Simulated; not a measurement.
# GeH4O2 (charge +1): geometry relaxation

The run: geometry relaxation of GeH4O2, charge +1, multiplicity 2. Method and program: HF/STO-3G, UHF.

The geometry was optimised with HF/STO-3G. Figures and captions count atoms from 1; the log counts them from 0 in places.

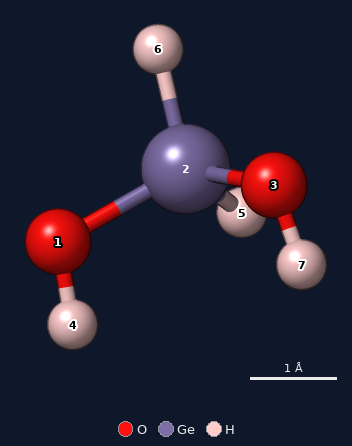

*The input geometry (ball-and-stick view, seen at a tilt; atoms are numbered from 1 in the order of the input). Sticks mark near contacts.*

Bond lengths as drawn: Ge–H 1.44 to 1.45 Å, Ge–O 1.74 Å and H–O 0.98 Å.

## The input
```yaml
basis:
  gaussian:
    orbitals: STO-3G
crystal:
  periodic: [false, false, false]
  atoms:
    - {symbol: O, position_ang: [-1.482524, -0.330547, -0.151489]}
    - {symbol: Ge, position_ang: [0.018136, 0.407470, 0.320884]}
    - {symbol: O, position_ang: [1.260718, -0.806085, 0.375902]}
    - {symbol: H, position_ang: [-1.432820, -0.588840, -1.099536]}
    - {symbol: H, position_ang: [0.378364, 1.450682, -0.612330]}
    - {symbol: H, position_ang: [-0.155530, 0.892133, 1.661347]}
    - {symbol: H, position_ang: [1.474857, -1.093013, -0.540478]}
total_charge: 1
magnetization:
  spin_polarized: true
  initial_magnetization: 1
hamiltonian:
  xc: hf
relax: {}
```

Machine: 1 thread of Intel Xeon (Sapphire Rapids), 32 GiB of memory available, shared host.

Run as:
```bash
dft run input.yaml --threads 1 --pin off --max-ram 3480MiB --events-out events.jsonl --progress --plain --runs-dir runs
```

## The program's output
```
The last accepted step is kept in runs//last_step.txt (removed where the run ends without a failure and the disk answers)
Functional definition: HF
  name "HF"
  exchange = exact_x
  correlation = 0
404 factors; integrals over basis functions are off by at most 1.3e-5 eV
mean field evaluation 1: about -59897.9242 eV, gradient 2.7e1 eV
mean field evaluation 2: about -59897.9704 eV, gradient 2.7e1 eV
mean field evaluation 4: about -59904.8572 eV, gradient 3.7e0 eV
mean field evaluation 8: about -59905.6497 eV, gradient 3.1e-1 eV
mean field evaluation 16: about -59906.8418 eV, gradient 3.6e-1 eV
mean field evaluation 32: about -59906.8381 eV, gradient 5.2e-1 eV
mean field evaluation 64: about -59906.8415 eV, gradient 1.7e-1 eV
mean field evaluation 96: about -59906.8425 eV, gradient 4.6e-4 eV
mean field evaluation 128: about -59905.6564 eV, gradient 6.3e-2 eV
mean field -59906.84254651 eV, -2201.5358572680 hartree, gradient 2.6e-5 eV, S^2 0.757925; 3 other end points of the search recorded, 0 dependent functions left out
the calculation of the forces begins
reference -59906.84254651 eV, -2201.5358572680 hartree; 26, 25 occupied and 6, 7 virtual orbitals, 404 factors
relax step   1: F+E_penalty+E_count = -59906.84254651 eV  Δ(F+E_penalty+E_count) = +0.000e0 eV  max|allowed force component| = 5.730e0 eV/Å  Δτ_max = 0.0000 Å  (227 SCF iters, accepted)
these checks for a lower state are left out or cut short: starts, cluster_reference, orbital_swaps, neighbouring_geometries, increment
404 factors; integrals over basis functions are off by at most 1.4e-5 eV
mean field evaluation 160: about -59907.5613 eV, gradient 1.6e-4 eV
mean field -59907.56128040 eV, -2201.5622702513 hartree, gradient 2.6e-5 eV, S^2 0.756712; 1 other end points of the search recorded, 0 dependent functions left out
[... from here on the field's lines of each further geometry are left out, up to the last ...]
relax step   2: F+E_penalty+E_count = -59907.56128040 eV  Δ(F+E_penalty+E_count) = -7.187e-1 eV  max|allowed force component| = 3.362e0 eV/Å  Δτ_max = 0.1295 Å  (109 SCF iters, accepted)
relax step   3: F+E_penalty+E_count = -59907.77792294 eV  Δ(F+E_penalty+E_count) = -2.166e-1 eV  max|allowed force component| = 2.648e0 eV/Å  Δτ_max = 0.1606 Å  (83 SCF iters, accepted)
relax step   4: F+E_penalty+E_count = -59907.91284296 eV  Δ(F+E_penalty+E_count) = -1.349e-1 eV  max|allowed force component| = 1.041e0 eV/Å  Δτ_max = 0.0904 Å  (46 SCF iters, accepted)
relax step   5: F+E_penalty+E_count = -59907.96820929 eV  Δ(F+E_penalty+E_count) = -5.537e-2 eV  max|allowed force component| = 8.339e-1 eV/Å  Δτ_max = 0.1530 Å  (45 SCF iters, accepted)
relax step   6: F+E_penalty+E_count = -59907.99089633 eV  Δ(F+E_penalty+E_count) = -2.269e-2 eV  max|allowed force component| = 1.056e0 eV/Å  Δτ_max = 0.1046 Å  (45 SCF iters, accepted)
relax step   7: F+E_penalty+E_count = -59908.00490195 eV  Δ(F+E_penalty+E_count) = -1.401e-2 eV  max|allowed force component| = 4.660e-1 eV/Å  Δτ_max = 0.0888 Å  (43 SCF iters, accepted)
relax step   8: F+E_penalty+E_count = -59908.02358897 eV  Δ(F+E_penalty+E_count) = -1.869e-2 eV  max|allowed force component| = 1.209e-1 eV/Å  Δτ_max = 0.0505 Å  (44 SCF iters, accepted)
relax step   9: F+E_penalty+E_count = -59908.02697654 eV  Δ(F+E_penalty+E_count) = -3.388e-3 eV  max|allowed force component| = 1.947e-1 eV/Å  Δτ_max = 0.1247 Å  (46 SCF iters, accepted)
relax step  10: F+E_penalty+E_count = -59907.71811848 eV  Δ(F+E_penalty+E_count) = +3.089e-1 eV  max|allowed force component| = 3.227e0 eV/Å  Δτ_max = 0.1630 Å  (50 SCF iters, rejected (line search))
relax step  11: F+E_penalty+E_count = -59908.02955616 eV  Δ(F+E_penalty+E_count) = -2.580e-3 eV  max|allowed force component| = 7.395e-2 eV/Å  Δτ_max = 0.0395 Å  (38 SCF iters, accepted)
relax step  12: F+E_penalty+E_count = -59908.02939171 eV  Δ(F+E_penalty+E_count) = +1.644e-4 eV  max|allowed force component| = 9.516e-2 eV/Å  Δτ_max = 0.0162 Å  (40 SCF iters, rejected (line search))
relax step  13: F+E_penalty+E_count = -59908.02964882 eV  Δ(F+E_penalty+E_count) = -9.267e-5 eV  max|allowed force component| = 2.240e-1 eV/Å  Δτ_max = 0.0078 Å  (37 SCF iters, accepted)
relax step  14: F+E_penalty+E_count = -59908.03004771 eV  Δ(F+E_penalty+E_count) = -3.989e-4 eV  max|allowed force component| = 1.365e-1 eV/Å  Δτ_max = 0.0386 Å  (44 SCF iters, accepted)
relax step  15: F+E_penalty+E_count = -59908.03036913 eV  Δ(F+E_penalty+E_count) = -3.214e-4 eV  max|allowed force component| = 1.779e-2 eV/Å  Δτ_max = 0.0202 Å  (38 SCF iters, accepted)
the calculation of the forces begins
reference -59908.03038177 eV, -2201.5795094087 hartree; 26, 25 occupied and 6, 7 virtual orbitals, 405 factors
relax step  16: F+E_penalty+E_count = -59908.03038177 eV  Δ(F+E_penalty+E_count) = -1.265e-5 eV  max|allowed force component| = 2.620e-3 eV/Å  Δτ_max = 0.0018 Å  (37 SCF iters, accepted)
405 factors; integrals over basis functions are off by at most 1.6e-5 eV
mean field evaluation 288: about -59907.9711 eV, gradient 1.7e-4 eV
mean field evaluation 320: about -59907.5337 eV, gradient 1.6e0 eV
mean field evaluation 352: about -59907.9973 eV, gradient 3.7e-1 eV
mean field evaluation 384: about -59900.4794 eV, gradient 1.0e1 eV
```

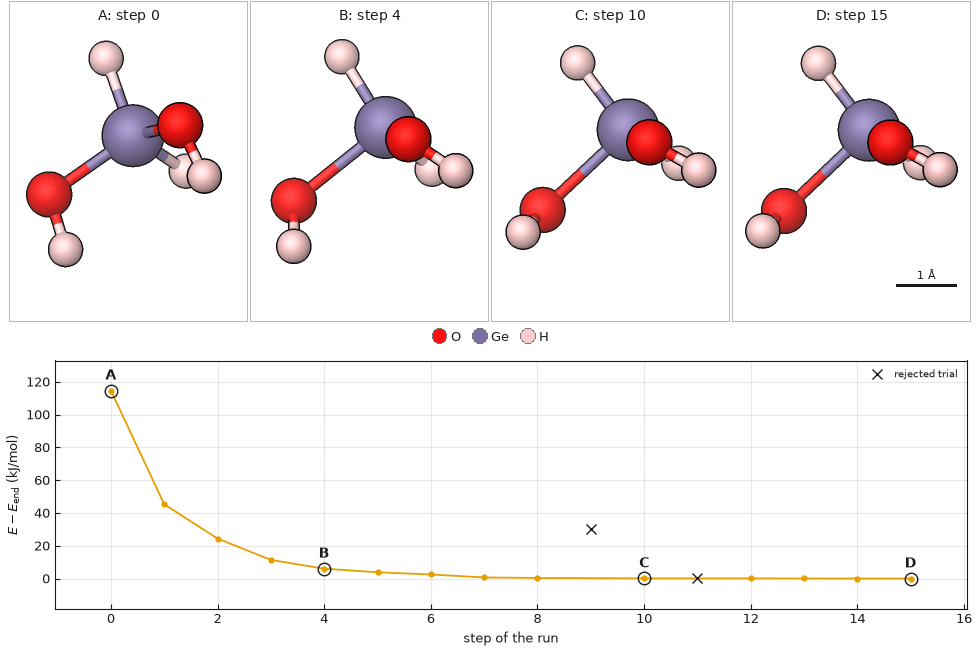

*Frames of the relaxation (ball-and-stick view, seen at a tilt) above the curves, on which the letters mark them (the first geometry is step 0 here and step 1 in the log).*

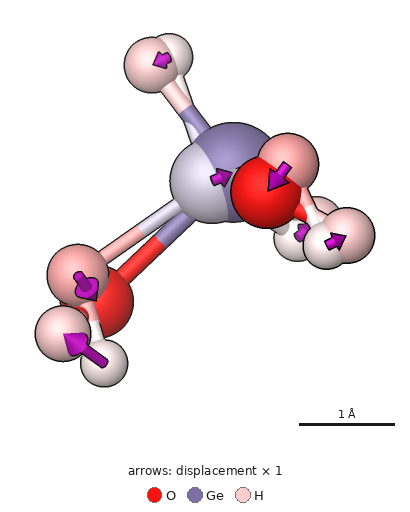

*Start (faint) and end (solid) with the displacements as pink arrows, at true length (ball-and-stick view, seen at a tilt). The two geometries are laid on each other by the best rigid fit.*

Over 15 geometry steps the energy falls by 114.6 kJ/mol. The largest force component goes from 5.7 to 0.0026 eV/Å. The line search rejected the trial steps at points 9, 11 (counted from 0) and went back. The largest move after the best rigid fit is that of H4, 0.67 Å. Largest moves by element: H 0.67 Å, O 0.46 Å, Ge 0.25 Å. Distances before and after: O1–Ge2 1.738 → 1.981 Å, Ge2–O3 1.738 → 1.661 Å, O1–H4 0.984 → 1.014 Å, O3–H7 0.984 → 0.978 Å. Among the angles that change: O1–Ge2–O3 109.2° → 95.4°, O1–Ge2–H5 110.3° → 99.0°, O1–Ge2–H6 107.0° → 95.9°. (Atoms are counted from 1 in the order of the input.)

```
mean field -59908.03038177 eV, -2201.5795094087 hartree, gradient 1.5e-5 eV, S^2 0.756651; 3 other end points of the search recorded, 0 dependent functions left out
the calculation of the forces begins
reference -59908.03038177 eV, -2201.5795094087 hartree; 26, 25 occupied and 6, 7 virtual orbitals, 405 factors
Total energy: -59908.03038177 eV, -2201.5795094087 hartree
Atom 0 at    -1.471718    -0.037347    -0.501966 Å, force     0.000251    -0.002078     0.000559 eV/Å
Atom 1 at     0.228883     0.533711     0.337998 Å, force    -0.000910     0.000490    -0.000718 eV/Å
Atom 2 at     0.993235    -0.930391     0.157577 Å, force     0.000743     0.001562    -0.002623 eV/Å
Atom 3 at    -1.615780    -1.031603    -0.636498 Å, force     0.000529     0.002046     0.000693 eV/Å
Atom 4 at     0.551023     1.636019    -0.534056 Å, force     0.000053    -0.000210     0.001102 eV/Å
Atom 5 at    -0.318373     0.743776     1.653619 Å, force    -0.000210    -0.000211    -0.000817 eV/Å
Atom 6 at     1.693930    -0.982366    -0.522375 Å, force    -0.000456    -0.001599     0.001804 eV/Å
Dipole moment:    -0.274880    -0.112697    -0.376910 e Å
```

## Trajectory as extended XYZ (Å, eV, eV/Å), 16 frames, from step=1 to step=16
```
7
Properties=species:S:1:pos:R:3:forces:R:3 step=1 energy=-59906.84255
O    -1.4825   -0.3305   -0.1515   -2.6706  -1.0682  -0.2176
Ge    0.0181    0.4075    0.3209    5.7301   2.4648   2.7543
O     1.2607   -0.8061    0.3759   -1.1333  -0.0842  -0.2487
H    -1.4328   -0.5888   -1.0995   -0.9784  -0.9374  -1.8040
H     0.3784    1.4507   -0.6123   -0.7810  -0.1437  -0.5743
H    -0.1555    0.8921    1.6613   -0.5559  -0.1124   0.1976
H     1.4749   -1.0930   -0.5405    0.3891  -0.1189  -0.1073
7
Properties=species:S:1:pos:R:3:forces:R:3 step=2 energy=-59907.56128
O    -1.4626   -0.2589   -0.1679   -1.8472  -1.1647  -1.5326
Ge    0.1206    0.4554    0.3840    3.3621   0.7491   0.9873
O     1.2035   -0.9132    0.3809   -0.4664   0.5829  -1.6744
H    -1.5009   -0.6260   -1.1214   -0.3154   0.0270   0.5958
H     0.3182    1.4231   -0.7005   -0.2507  -0.2859   0.3544
H    -0.1944    0.8887    1.7319   -0.0801  -0.0643  -0.2660
H     1.5767   -1.0373   -0.5527   -0.4023   0.1558   1.5354
7
Properties=species:S:1:pos:R:3:forces:R:3 step=3 energy=-59907.77792
O    -1.5141   -0.1997   -0.2192   -0.4974  -0.8480  -1.3108
Ge    0.2068    0.4835    0.3960    0.4768  -0.2677   0.2573
O     1.0992   -0.9857    0.3373    1.2046   1.0687  -2.6482
H    -1.6016   -0.7487   -1.0975    0.1713   0.6881   1.2827
H     0.3584    1.4464   -0.6812    0.0617  -0.1236   0.2357
H    -0.1761    0.8815    1.7321   -0.0150  -0.0176  -0.1737
H     1.6886   -0.9454   -0.5133   -1.4020  -0.4999   2.3570
7
Properties=species:S:1:pos:R:3:forces:R:3 step=4 energy=-59907.91284
O    -1.5397   -0.1716   -0.2410   -0.1121  -0.3844  -0.6307
Ge    0.2061    0.4966    0.3810    0.4074  -0.4596   0.1009
O     1.0559   -0.9808    0.2702    0.4563   0.8349  -1.0412
H    -1.5995   -0.8156   -1.0366    0.0700   0.3616   0.6135
H     0.4084    1.4875   -0.6544   -0.0426  -0.0663   0.1094
H    -0.1867    0.8644    1.7186   -0.0313  -0.0283  -0.0825
H     1.7166   -0.9486   -0.4836   -0.7477  -0.2579   0.9305
7
Properties=species:S:1:pos:R:3:forces:R:3 step=5 energy=-59907.96821
O    -1.5220   -0.1239   -0.2931    0.0139  -0.7924  -0.8339
Ge    0.2253    0.5255    0.3859    0.0183  -0.3270  -0.0371
O     1.0117   -0.9484    0.2262   -0.4030   0.3922   0.3172
H    -1.5246   -0.9200   -0.9535   -0.0240   0.8185   0.8182
H     0.4451    1.5400   -0.6151    0.0072   0.0427   0.0349
H    -0.2174    0.8477    1.7167    0.0478  -0.0256   0.0107
H     1.6431   -0.9891   -0.5129    0.3397  -0.1084  -0.3101
7
Properties=species:S:1:pos:R:3:forces:R:3 step=6 energy=-59907.99090
O    -1.5235   -0.0767   -0.3592    0.0753  -1.0555  -0.6523
Ge    0.2205    0.5263    0.3728    0.0147  -0.0676  -0.0413
O     0.9935   -0.9418    0.2000   -0.2208   0.1514   0.1526
H    -1.5400   -0.9796   -0.8689   -0.0161   1.0563   0.6877
H     0.4755    1.5691   -0.5917   -0.0058   0.0201   0.0404
H    -0.2269    0.8195    1.7094   -0.0278  -0.0337  -0.0143
H     1.6622   -0.9850   -0.5081    0.1805  -0.0710  -0.1728
7
Properties=species:S:1:pos:R:3:forces:R:3 step=7 energy=-59908.00490
O    -1.4820   -0.0804   -0.3869   -0.4611  -0.0341  -0.2973
Ge    0.2074    0.5379    0.3564    0.4660  -0.0360   0.2070
O     0.9673   -0.9324    0.1723   -0.0312  -0.0417   0.0914
H    -1.5329   -1.0115   -0.7863    0.0368   0.0392   0.1117
H     0.5302    1.6002   -0.5577   -0.0965   0.0973  -0.0846
H    -0.2716    0.8076    1.6867   -0.0156  -0.0305   0.0133
H     1.6427   -0.9897   -0.5302    0.1016   0.0057  -0.0416
7
Properties=species:S:1:pos:R:3:forces:R:3 step=8 energy=-59908.02359
O    -1.4957   -0.0536   -0.4216   -0.0570  -0.1079  -0.1209
Ge    0.2228    0.5329    0.3537    0.0754  -0.0719   0.0090
O     0.9820   -0.9383    0.1681   -0.0507   0.0685   0.0438
H    -1.5675   -1.0123   -0.7495    0.0060   0.1051   0.0902
H     0.5183    1.6061   -0.5622   -0.0077   0.0297   0.0065
H    -0.2784    0.7833    1.6806    0.0108  -0.0175  -0.0045
H     1.6797   -0.9863   -0.5148    0.0232  -0.0061  -0.0243
7
Properties=species:S:1:pos:R:3:forces:R:3 step=9 energy=-59908.02698
O    -1.4825   -0.0387   -0.4914    0.0290  -0.0721  -0.0207
Ge    0.2310    0.5204    0.3333   -0.0685   0.1947   0.0087
O     1.0018   -0.9377    0.1563    0.0312  -0.0295  -0.0355
H    -1.6418   -1.0283   -0.6508    0.0349   0.0774   0.0279
H     0.5457    1.6353   -0.5267    0.0159  -0.0545  -0.0572
H    -0.3088    0.7545    1.6441   -0.0441  -0.0608   0.0930
H     1.7158   -0.9737   -0.5106    0.0015  -0.0553  -0.0163
7
Properties=species:S:1:pos:R:3:forces:R:3 step=10 energy=-59907.71812 accepted=F
O    -1.4121   -0.0418   -0.5315   -0.9317   0.1906  -0.4510
Ge    0.1415    0.5649    0.3419    3.2271  -1.3274  -0.3282
O     1.0709   -0.9040    0.1604   -1.2480   0.6540   0.6547
H    -1.5813   -1.0297   -0.5738   -0.1354  -0.5806  -0.0812
H     0.5798    1.6580   -0.4946   -0.3734   0.0961   0.0252
H    -0.3979    0.7700    1.6672    0.0316  -0.1606  -0.1601
H     1.6603   -1.0856   -0.6152   -0.5702   1.1278   0.3408
7
Properties=species:S:1:pos:R:3:forces:R:3 step=11 energy=-59908.02956
O    -1.4715   -0.0377   -0.4834   -0.0604  -0.0739  -0.0470
Ge    0.2310    0.5335    0.3442    0.0012  -0.0006  -0.0425
O     0.9940   -0.9326    0.1630    0.0126   0.0276  -0.0126
H    -1.6037   -1.0278   -0.6610    0.0142   0.0597   0.0251
H     0.5395    1.6305   -0.5411    0.0207  -0.0126   0.0257
H    -0.3150    0.7528    1.6582    0.0260  -0.0053   0.0227
H     1.6868   -0.9869   -0.5257   -0.0143   0.0052   0.0286
7
Properties=species:S:1:pos:R:3:forces:R:3 step=12 energy=-59908.02939 accepted=F
O    -1.4715   -0.0357   -0.4966   -0.0504  -0.0061  -0.0119
Ge    0.2278    0.5347    0.3361    0.0312  -0.0684   0.0952
O     0.9954   -0.9313    0.1664    0.0027   0.0507  -0.0446
H    -1.6164   -1.0263   -0.6537    0.0113  -0.0082   0.0104
H     0.5356    1.6344   -0.5418    0.0280   0.0187  -0.0141
H    -0.3038    0.7412    1.6598   -0.0219   0.0273  -0.0332
H     1.6940   -0.9851   -0.5159   -0.0009  -0.0141  -0.0018
7
Properties=species:S:1:pos:R:3:forces:R:3 step=13 energy=-59908.02965
O    -1.4745   -0.0400   -0.4902    0.0285   0.2207   0.0278
Ge    0.2290    0.5332    0.3410    0.0028  -0.0093  -0.0103
O     0.9942   -0.9316    0.1614   -0.0887   0.0359   0.0699
H    -1.6070   -1.0274   -0.6539   -0.0315  -0.2240  -0.0288
H     0.5443    1.6321   -0.5386    0.0039  -0.0077   0.0085
H    -0.3133    0.7499    1.6576    0.0064  -0.0058   0.0016
H     1.6885   -0.9843   -0.5230    0.0785  -0.0098  -0.0686
7
Properties=species:S:1:pos:R:3:forces:R:3 step=14 energy=-59908.03005
O    -1.4665   -0.0357   -0.5143   -0.0335  -0.1365  -0.0071
Ge    0.2291    0.5332    0.3357    0.0273  -0.0032   0.0058
O     0.9980   -0.9294    0.1577   -0.0327   0.0145   0.0144
H    -1.6263   -1.0332   -0.6210    0.0256   0.1323   0.0085
H     0.5543    1.6402   -0.5297   -0.0001  -0.0086  -0.0004
H    -0.3237    0.7389    1.6501   -0.0013  -0.0038  -0.0097
H     1.6964   -0.9821   -0.5241    0.0147   0.0053  -0.0116
7
Properties=species:S:1:pos:R:3:forces:R:3 step=15 energy=-59908.03037
O    -1.4722   -0.0373   -0.5002   -0.0012  -0.0174  -0.0061
Ge    0.2293    0.5338    0.3380   -0.0081   0.0006   0.0025
O     0.9936   -0.9303    0.1581    0.0015   0.0032  -0.0053
H    -1.6154   -1.0316   -0.6379    0.0032   0.0178   0.0043
H     0.5511    1.6360   -0.5346   -0.0007  -0.0029   0.0034
H    -0.3188    0.7437    1.6534    0.0045   0.0020  -0.0010
H     1.6935   -0.9825   -0.5226    0.0007  -0.0032   0.0023
7
Properties=species:S:1:pos:R:3:forces:R:3 step=16 energy=-59908.03038
O    -1.4717   -0.0373   -0.5020    0.0002  -0.0021   0.0006
Ge    0.2289    0.5337    0.3380   -0.0009   0.0005  -0.0007
O     0.9932   -0.9304    0.1576    0.0007   0.0016  -0.0026
H    -1.6158   -1.0316   -0.6365    0.0005   0.0020   0.0007
H     0.5510    1.6360   -0.5341    0.0001  -0.0002   0.0011
H    -0.3184    0.7438    1.6536   -0.0002  -0.0002  -0.0008
H     1.6939   -0.9824   -0.5224   -0.0005  -0.0016   0.0018
```

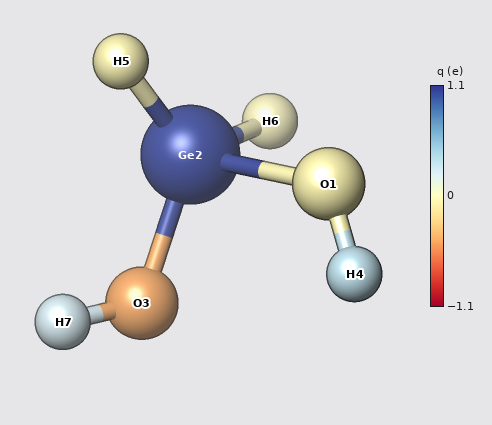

*Mulliken charges, as the colour of each atom (ball-and-stick view, seen at a tilt; atoms are numbered from 1 in the order of the input; Mulliken charges depend strongly on the basis).*

By element: O −0.46 to −0.06, Ge +1.04 and H −0.05 to +0.33 e.

## Results in brief

- outcome: converged
- total energy: −2201.579509 hartree
- basis functions: 32
- largest force: 0.003 eV/Å
- ⟨S²⟩: 0.757
- SCF solution under orbital rotations: stable
- wall time: 9.6 s
- peak memory: 0.11 GiB
